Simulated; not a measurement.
## Electronic structure of InAs in real space

```cif
data_structure
_symmetry_space_group_name_H-M 'P 1'
_symmetry_Int_Tables_number 1
_cell_length_a 4.2699
_cell_length_b 4.2699
_cell_length_c 6.8950
_cell_angle_alpha 90.000
_cell_angle_beta 90.000
_cell_angle_gamma 120.000
_cell_volume 108.87
loop_
_atom_site_label
_atom_site_type_symbol
_atom_site_fract_x
_atom_site_fract_y
_atom_site_fract_z
_atom_site_occupancy
In1 In 0.33333 0.66667 0.99871 1
In2 In 0.66667 0.33333 0.49871 1
As1 As 0.33333 0.66667 0.37629 1
As2 As 0.66667 0.33333 0.87629 1
```

Space group P6₃mc; a generated structure, not necessarily the stable one.

Computed with DFT HSE06, scalar-relativistic, plane waves, PAW.

Core electrons are frozen (PAW), and the valence fields are smoothed inside the atomic spheres.

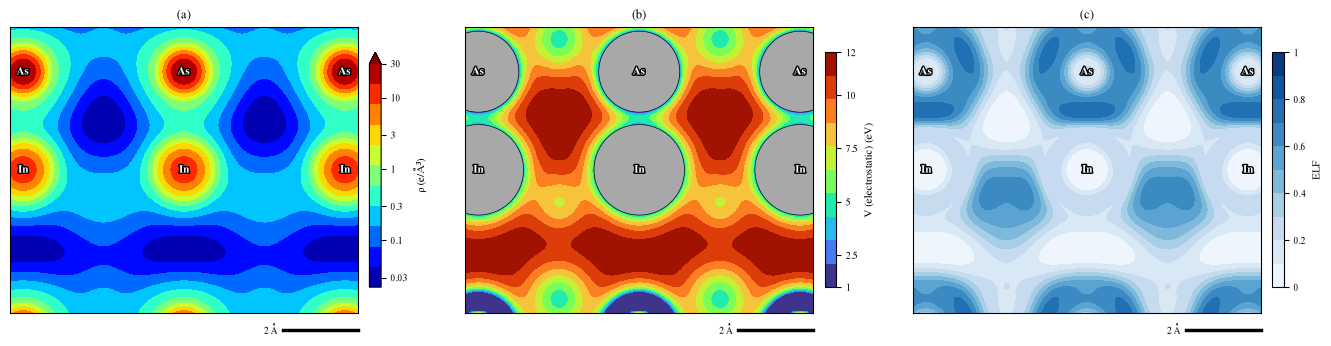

Figure 1. (a) valence electron density; (b) electrostatic potential (local pseudopotential plus Hartree) felt by an electron; (c) electron localisation function on the (100) plane of the conventional cell. Grey discs cover the atomic cores in the potential map.

> Describe what can be read from this map.

The plane passes through In and As nuclei. In–As (2.60 Å): ρ at the midpoint is about 0.43 e/Å³; the ELF peaks at about 0.75 between the atoms, as expected for localised, covalent bonding. Between the atoms the lowest density in this plane is 0.02 e/Å³. Outside the cores the potential energy rises away from the atoms and is highest about 2.4 Å from the nearest atoms; its zero is arbitrary.

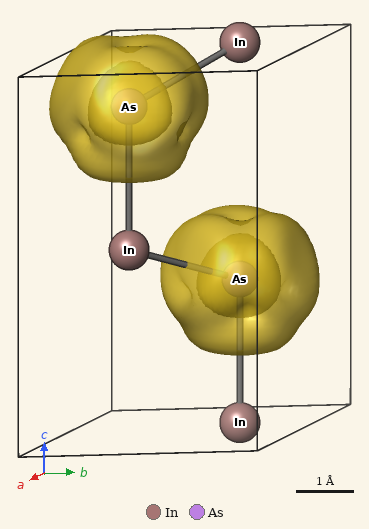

Figure 2. Isosurface of the electron localisation function at 0.6 (yellow), seen slightly off an axis. Core shells and regions of very low density are left out. Sticks mark near contacts.

> Describe the localisation domains.

The ELF exceeds this value in two regions wrapped around As (the valence shell of each), counted in one cell of 4 atoms. Any copies at cell faces, edges or corners count once.

> Does the calculation make it a metal, or give it a gap?

It is gapped, with a Kohn–Sham gap of 0.73 eV on the k-point mesh, an upper bound to the gap of this method.

Cost: the HSE06 single point behind this (4 atoms in its input) took 27 s of wall time on 8 threads of Arm Neoverse N1, with a peak memory of 3.4 GiB. Launch command: `dft run input.yaml --threads 8 --pin off --max-ram 16384MiB --backend cpu --events-out ev --progress --plain --runs-dir out`. The host was shared, so the time is rough. The program was a development build.
